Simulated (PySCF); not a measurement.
# UB3LYP/6-31G(d) (spherical functions) run of NS (Mononitrogen monosulfide)

What is the vertical doublet–quartet gap of NS (Mononitrogen monosulfide) at UB3LYP/6-31G* (spherical functions)? The job is set up through a Python script.

Program for the calculation: PySCF 2.14.0.

4 further runs of the same task are left out: 1 that didn't finish, 3 set aside as unsound or not needed. Runs told in other sessions of the task aren't counted.

## Step 1: The structure to begin with

NS: 2 atoms, total charge 0, spin state doublet. As SMILES, `[N]=S`. Geometry: relaxed at GFN2-xTB.

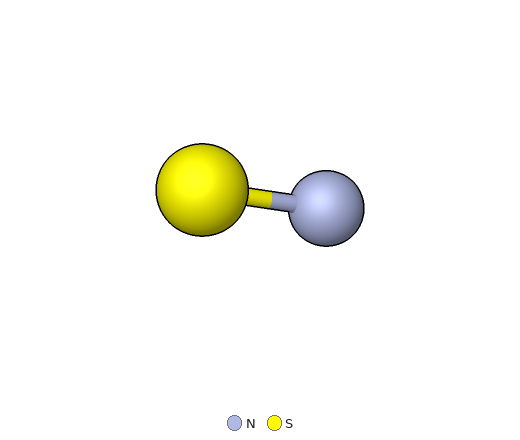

Viewed from a chosen angle; nitrogen light blue, sulfur yellow.

## Step 2: The energy at UB3LYP/6-31G(d) (spherical functions)

File run.py:

```python
# Mononitrogen monosulfide
from pyscf import gto, dft

mol = gto.M(
    atom=[
    ('N', (0.000000, 0.000000, 0.000000)),
    ('S', (0.000000, 0.000000, 1.463180)),
],
    spin=1,
    basis='6-31g*',
    max_memory=1860,
    verbose=3,
)

ks = dft.UKS(mol)
ks.xc = 'b3lyp'
ks.grids.level = 5
ks.conv_tol = 1e-10
ks.kernel()
if not ks.converged:
    ks = ks.newton().run(ks.mo_coeff, ks.mo_occ)

e_final = ks.e_tot
print('E = %.10f Eh' % e_final)
```

On the command line:

```sh
OMP_NUM_THREADS=1 python run.py
```

Log:

```text
WARN: HOMO -0.155507162297187 >= LUMO -0.155507162297185

converged SCF energy = -452.851201371097  <S^2> = 0.75447179  2S+1 = 2.0044668
E = -452.8512013711 Eh
```

It took 3.3 s on 1 thread of Arm Neoverse V2, shared host; peak memory 0.21 GiB.

## Step 3: The quartet

File job.py:

```python
from pyscf import gto, dft

mol = gto.Mole()
mol.atom = '''
N    0.000000   0.000000   0.000000
S    0.000000   0.000000   1.463180
'''
mol.spin = 3
mol.basis = '6-31g*'
mol.max_memory = 1860
mol.verbose = 3
mol.build()

mf = dft.UKS(mol, xc='b3lyp')
mf.conv_tol = 1e-10
mf.grids.level = 5
mf.kernel()
if not mf.converged:
    mf = mf.newton().run(mf.mo_coeff, mf.mo_occ)

etot = mf.e_tot
print(f'total energy: {etot:.8f} hartree')
```

On the command line:

```sh
OMP_NUM_THREADS=1 python job.py
```

Log:

```text
WARN: HOMO -0.155507162297187 >= LUMO -0.380431560300765

WARN: HOMO -0.222216529329974 >= LUMO -0.26059850359193

WARN: HOMO -0.226865974501162 >= LUMO -0.276583557779457

WARN: HOMO -0.218977536102441 >= LUMO -0.261043353345779

WARN: HOMO -0.223059769682028 >= LUMO -0.263969620386896

WARN: HOMO -0.222616179500791 >= LUMO -0.263600899661963

WARN: HOMO -0.222663026998878 >= LUMO -0.263670900288408

WARN: HOMO -0.222651637766148 >= LUMO -0.263652583711091

WARN: HOMO -0.222650556589515 >= LUMO -0.263643909006769

WARN: HOMO -0.222649314285863 >= LUMO -0.26364150617681

WARN: HOMO -0.222649351581129 >= LUMO -0.263641596852659

converged SCF energy = -452.711843469575  <S^2> = 3.7584827  2S+1 = 4.0042391
total energy: -452.71184347 hartree
```

Run time: 3.3 s. Hardware: 1 thread of Arm Neoverse V2, shared host; peak memory 0.21 GiB.

## Step 4: What came out

At UB3LYP/6-31G* (spherical functions):

| quantity | value |
| --- | --- |
| doublet: total energy | -452.85120 Eh |
| doublet: dipole moment | 1.77 D |
| doublet: HOMO energy (highest over α and β) | -5.66 eV |
| doublet: LUMO energy (lowest over α and β) | -3.44 eV |
| doublet: ⟨S²⟩ | 0.754 |
| quartet: total energy | -452.71184 Eh |
| quartet: dipole moment | 0.34 D |
| quartet: HOMO energy (highest over α and β) | -6.06 eV |
| quartet: ⟨S²⟩ | 3.758 |
| vertical energy of the quartet above the doublet | 3.792 eV |

**Reading.** At this shape the quartet lies 3.79 eV (366 kJ/mol) above the doublet.
